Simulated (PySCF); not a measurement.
**CH₅Cl₂Ge₂O: geometry relaxation**

System: CH₅Cl₂Ge₂O, multiplicity 2, SMILES [CH2][Ge]([Cl])([Cl])[O][GeH3].
Method: PBE0-D3(BJ)/def2-SVP geometry optimisation, gas phase (PySCF 2.14.0).

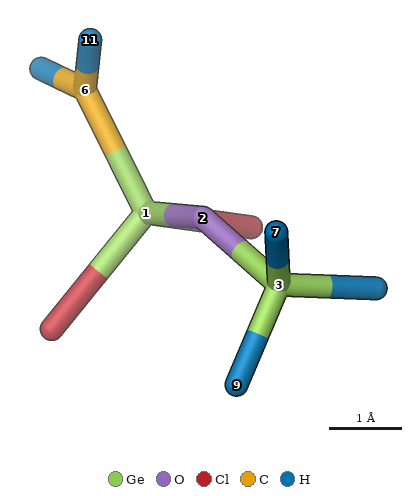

The input geometry (stick view, seen at a tilt; atoms are numbered from 1 in the order of the input). Sticks mark near contacts. Bond lengths as drawn: Cl–Ge 2.11 Å, C–Ge 1.93 Å, C–H 1.08 Å, Ge–H 1.48 to 1.53 Å and Ge–O 1.74 to 1.77 Å.

Key numbers:

| quantity | value |
| --- | --- |
| outcome | converged |
| total energy | −5188.972938 hartree |
| ⟨S²⟩ | 0.754 |
| dipole moment | 1.60 D |
| point group | C1 |
| hardware | 1 CPU thread, shared host |
| wall time | 7.5 min |
| peak memory | 0.81 GiB |

Input:
```
{"job": {"xc": "PBE0", "basis": "def2-SVP", "d3": "d3bj", "grid": 2, "kind": "geom", "shake": 0.01}, "charge": 0, "multiplicity": 2}
Ge     0.212299    -1.114729     0.126837
O     -0.124437     0.615517    -0.015068
Ge     0.556746     2.163864    -0.423235
Cl     1.683449    -1.381385     1.613524
Cl     0.996825    -1.784179    -1.712655
C     -1.499257    -1.895636     0.550048
H     -0.532921     3.097885    -0.076782
H      0.926414     2.161961    -1.881739
H      1.792621     2.385437     0.454519
H     -1.577364    -2.959720     0.740010
H     -2.401687    -1.317516     0.634842
```

The first line tells a small driver script what to run in PySCF; the rest is the geometry in Å.

Launch command:
```bash
OMP_NUM_THREADS=1 python <driver script> task.json out
```

Log:
```
step   0  E = -5188.96477327  max force = 0.033934
step   1  E = -5188.97058090  max force = 0.032124
step   2  E = -5188.97217978  max force = 0.004846
step   3  E = -5188.97244627  max force = 0.002787
step   4  E = -5188.97262458  max force = 0.002855
step   5  E = -5188.97268232  max force = 0.001828
step   6  E = -5188.97271816  max force = 0.000344
step   7  E = -5188.97273330  max force = 0.000810
step   8  E = -5188.97278259  max force = 0.002519
step   9  E = -5188.97281659  max force = 0.003961
step  10  E = -5188.97287536  max force = 0.002679
step  11  E = -5188.97293270  max force = 0.000359
step  12  E = -5188.97293765  max force = 0.000262
optimisation converged
```

Trajectory as extended XYZ (Å, eV, eV/Å), 10 of the 13 frames kept, from step=0 to step=12:
```
11
Properties=species:S:1:pos:R:3:forces:R:3 step=0 energy=-141198.92349
Ge    0.2123   -1.1147    0.1268   -1.6623   1.3285   0.1312
O    -0.1244    0.6155   -0.0151   -0.4160  -1.7449   0.3296
Ge    0.5567    2.1639   -0.4232    1.0534  -0.0258   0.1596
Cl    1.6834   -1.3814    1.6135    0.4969  -0.1970   0.4725
Cl    0.9968   -1.7842   -1.7127    0.3214  -0.3316  -0.6042
C    -1.4993   -1.8956    0.5501    1.1625  -0.2695  -0.1265
H    -0.5329    3.0979   -0.0768   -0.7930   0.8786   0.1677
H     0.9264    2.1620   -1.8817    0.1377   0.0833  -0.6289
H     1.7926    2.3854    0.4545    0.1620   0.0985   0.0523
H    -1.5774   -2.9597    0.7400   -0.0286  -0.3796   0.0548
H    -2.4017   -1.3175    0.6348   -0.4339   0.5595  -0.0081
11
Properties=species:S:1:pos:R:3:forces:R:3 step=1 energy=-141199.08152
Ge    0.1325   -1.0260    0.1241    0.5188  -1.3040   0.0462
O    -0.2694    0.6226    0.0230   -0.0593   1.6519  -0.2176
Ge    0.5475    2.1860   -0.4110   -0.1476  -0.3491   0.0774
Cl    1.6750   -1.3150    1.6217   -0.1109   0.0561  -0.1748
Cl    0.9873   -1.6998   -1.7547   -0.0464   0.1085   0.1911
C    -1.4251   -2.0124    0.5571   -0.2084   0.1150   0.0384
H    -0.5253    3.2468   -0.1019    0.0883  -0.0778  -0.0364
H     0.9210    2.1574   -1.9106   -0.0618  -0.0444   0.1585
H     1.7994    2.3623    0.4750   -0.1047  -0.0673  -0.0563
H    -1.4433   -3.0899    0.7314    0.0930  -0.0212  -0.0226
H    -2.3666   -1.4601    0.6566    0.0391  -0.0675  -0.0040
11
Properties=species:S:1:pos:R:3:forces:R:3 step=3 energy=-141199.13228
Ge    0.0980   -1.0040    0.1328    0.0571   0.0444  -0.0163
O    -0.3244    0.6815    0.0326   -0.1433  -0.0667   0.0438
Ge    0.5576    2.1738   -0.4109    0.0718  -0.0459  -0.0075
Cl    1.6545   -1.2523    1.6026   -0.0100   0.0033  -0.0048
Cl    0.9727   -1.6208   -1.7399   -0.0026   0.0083   0.0016
C    -1.4380   -2.0290    0.5623    0.0451   0.0223   0.0010
H    -0.4424    3.3005   -0.1280   -0.0031   0.0210   0.0006
H     0.9259    2.0907   -1.8999    0.0080   0.0139  -0.0211
H     1.8103    2.2775    0.4734    0.0147   0.0105   0.0019
H    -1.3738   -3.1092    0.7132   -0.0170  -0.0008  -0.0014
H    -2.4075   -1.5369    0.6725   -0.0207  -0.0103   0.0021
11
Properties=species:S:1:pos:R:3:forces:R:3 step=4 energy=-141199.13713
Ge    0.0796   -0.9832    0.1387   -0.0014   0.0205  -0.0002
O    -0.3681    0.6966    0.0458   -0.1468  -0.0734   0.0474
Ge    0.5632    2.1525   -0.4106    0.1207   0.1122  -0.0518
Cl    1.6394   -1.2058    1.6038    0.0322  -0.0169   0.0402
Cl    0.9671   -1.5628   -1.7361    0.0210  -0.0215  -0.0484
C    -1.4363   -2.0376    0.5621    0.0046  -0.0223   0.0061
H    -0.3890    3.3226   -0.1328   -0.0070  -0.0057   0.0074
H     0.9237    2.0557   -1.9024   -0.0047  -0.0028   0.0068
H     1.8260    2.2224    0.4652   -0.0068  -0.0076  -0.0049
H    -1.3547   -3.1182    0.7031    0.0005   0.0032  -0.0018
H    -2.4179   -1.5704    0.6737   -0.0121   0.0143  -0.0007
11
Properties=species:S:1:pos:R:3:forces:R:3 step=5 energy=-141199.13871
Ge    0.0727   -0.9735    0.1433   -0.0145   0.0078   0.0064
O    -0.3875    0.7042    0.0541   -0.0780  -0.0448   0.0238
Ge    0.5676    2.1460   -0.4121    0.0756   0.0940  -0.0379
Cl    1.6297   -1.1916    1.6133    0.0238  -0.0138   0.0277
Cl    0.9704   -1.5403   -1.7319    0.0176  -0.0157  -0.0333
C    -1.4366   -2.0404    0.5595   -0.0117  -0.0237   0.0043
H    -0.3623    3.3321   -0.1254   -0.0039  -0.0102   0.0076
H     0.9126    2.0441   -1.9072   -0.0070  -0.0061   0.0091
H     1.8391    2.1936    0.4522   -0.0074  -0.0109  -0.0041
H    -1.3504   -3.1213    0.6961    0.0102   0.0052  -0.0023
H    -2.4223   -1.5810    0.6687   -0.0046   0.0180  -0.0015
11
Properties=species:S:1:pos:R:3:forces:R:3 step=7 energy=-141199.14009
Ge    0.0672   -0.9631    0.1569   -0.0051  -0.0032   0.0128
O    -0.4018    0.7138    0.0705    0.0416   0.0140  -0.0227
Ge    0.5764    2.1419   -0.4181   -0.0330  -0.0260   0.0142
Cl    1.6037   -1.1913    1.6511   -0.0095   0.0022  -0.0119
Cl    0.9981   -1.5184   -1.7097   -0.0008   0.0078   0.0114
C    -1.4439   -2.0390    0.5458   -0.0072   0.0009  -0.0049
H    -0.3163    3.3421   -0.0788    0.0055   0.0015   0.0032
H     0.8579    2.0459   -1.9256   -0.0029   0.0027  -0.0016
H     1.8786    2.1410    0.3988    0.0056  -0.0024  -0.0017
H    -1.3549   -3.1201    0.6775    0.0019   0.0011   0.0012
H    -2.4320   -1.5810    0.6421    0.0040   0.0015   0.0000
11
Properties=species:S:1:pos:R:3:forces:R:3 step=8 energy=-141199.14143
Ge    0.0625   -0.9531    0.1855    0.0122  -0.0125   0.0220
O    -0.4052    0.7250    0.0991    0.1055   0.0444  -0.0577
Ge    0.5882    2.1352   -0.4288   -0.1020  -0.1295   0.0621
Cl    1.5494   -1.2025    1.7285   -0.0282   0.0175  -0.0357
Cl    1.0646   -1.4884   -1.6533   -0.0208   0.0250   0.0381
C    -1.4604   -2.0337    0.5137    0.0146   0.0342  -0.0162
H    -0.2263    3.3511    0.0276    0.0120   0.0187  -0.0013
H     0.7316    2.0758   -1.9563    0.0007   0.0156  -0.0142
H     1.9525    2.0492    0.2729    0.0176   0.0110  -0.0029
H    -1.3747   -3.1153    0.6413   -0.0116  -0.0048   0.0038
H    -2.4492   -1.5714    0.5804    0.0000  -0.0196   0.0022
11
Properties=species:S:1:pos:R:3:forces:R:3 step=9 energy=-141199.14236
Ge    0.0566   -0.9396    0.2311    0.0284  -0.0234   0.0384
O    -0.4061    0.7404    0.1434    0.1470   0.0580  -0.0920
Ge    0.6024    2.1215   -0.4445   -0.1453  -0.2037   0.1147
Cl    1.4644   -1.2174    1.8434   -0.0371   0.0313  -0.0462
Cl    1.1644   -1.4413   -1.5588   -0.0521   0.0299   0.0477
C    -1.4814   -2.0256    0.4636    0.0381   0.0690  -0.0263
H    -0.0633    3.3520    0.1812    0.0174   0.0344  -0.0073
H     0.5321    2.1389   -1.9771    0.0019   0.0220  -0.0266
H     2.0379    1.9086    0.0590    0.0258   0.0273  -0.0063
H    -1.4048   -3.1084    0.5853   -0.0155  -0.0085   0.0025
H    -2.4692   -1.5571    0.4841   -0.0086  -0.0362   0.0016
11
Properties=species:S:1:pos:R:3:forces:R:3 step=11 energy=-141199.14552
Ge    0.0604   -0.9471    0.2490    0.0185   0.0014   0.0171
O    -0.3857    0.7342    0.1480   -0.0151  -0.0012  -0.0065
Ge    0.6007    2.1148   -0.4446    0.0088   0.0088  -0.0017
Cl    1.4426   -1.2148    1.8794   -0.0058   0.0015  -0.0002
Cl    1.1842   -1.4475   -1.5254   -0.0036  -0.0070  -0.0131
C    -1.4866   -2.0237    0.4481    0.0106   0.0078   0.0037
H    -0.0140    3.3469    0.2317   -0.0003   0.0000   0.0023
H     0.4614    2.1778   -1.9735   -0.0013   0.0012   0.0013
H     2.0624    1.8962   -0.0206   -0.0005  -0.0017  -0.0003
H    -1.4167   -3.1069    0.5723   -0.0060  -0.0025  -0.0001
H    -2.4757   -1.5579    0.4463   -0.0053  -0.0083  -0.0025
11
Properties=species:S:1:pos:R:3:forces:R:3 step=12 energy=-141199.14565
Ge    0.0608   -0.9471    0.2476    0.0074   0.0013   0.0106
O    -0.3868    0.7339    0.1442   -0.0135  -0.0071  -0.0078
Ge    0.6003    2.1155   -0.4447    0.0107   0.0134  -0.0001
Cl    1.4443   -1.2101    1.8771   -0.0002   0.0002   0.0006
Cl    1.1801   -1.4517   -1.5288   -0.0018  -0.0033  -0.0065
C    -1.4851   -2.0245    0.4505    0.0030   0.0026   0.0043
H    -0.0176    3.3469    0.2301   -0.0001  -0.0015   0.0015
H     0.4665    2.1796   -1.9740   -0.0019  -0.0003   0.0014
H     2.0607    1.8979   -0.0154   -0.0012  -0.0022  -0.0011
H    -1.4150   -3.1076    0.5764    0.0001  -0.0005  -0.0005
H    -2.4752   -1.5609    0.4476   -0.0025  -0.0028  -0.0024
```

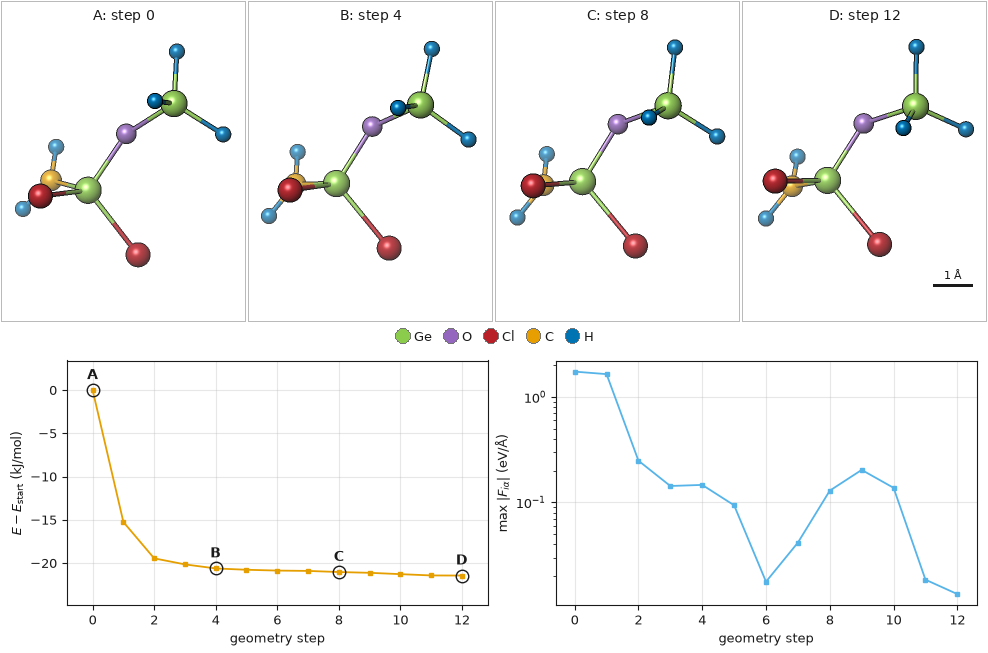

Frames of the relaxation (ball-and-stick view, seen at a tilt) above the curves, on which the letters mark them (steps are counted from 0).

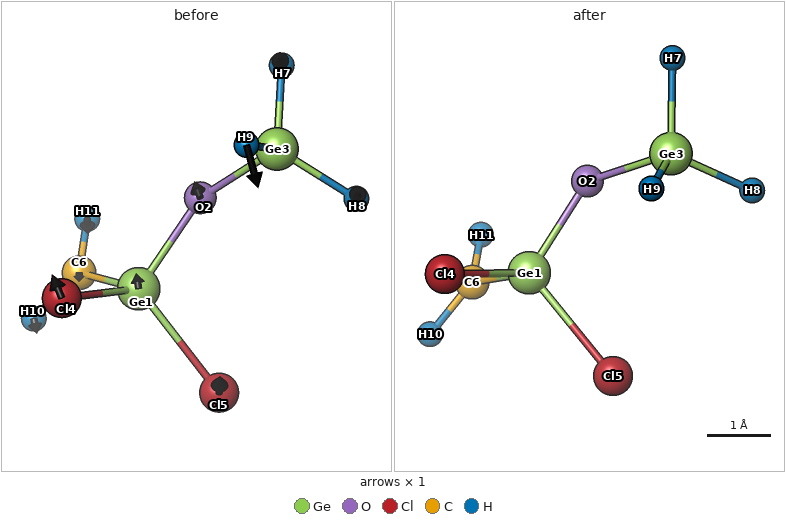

Before (left) and after (right) the relaxation, at one scale (ball-and-stick view, seen at a tilt). The black arrows give the displacements, at true length. The atom that moves furthest after the best rigid fit is H9 (0.73 Å). By element the largest moves are H 0.73 Å, Cl 0.43 Å, O 0.33 Å, Ge 0.26 Å, C 0.16 Å. Among the contacts that change: Ge3–H7 1.476 → 1.534 Å, O2–Ge3 1.740 → 1.797 Å, Ge1–Cl5 2.109 → 2.159 Å, Ge1–Cl4 2.108 → 2.154 Å. Among the angles that change: Ge1–O2–Ge3 144.6° → 128.3°, O2–Ge1–C6 104.2° → 110.2°, Cl4–Ge1–Cl5 108.4° → 105.1°. Over 12 geometry steps the energy falls by 21.4 kJ/mol. Largest force component: 1.7 eV/Å at the start, 0.013 eV/Å at the end. (Atoms are counted from 1 in the order of the input.)

Hardware used: one thread of Arm Neoverse V2. The machine was shared with other jobs.
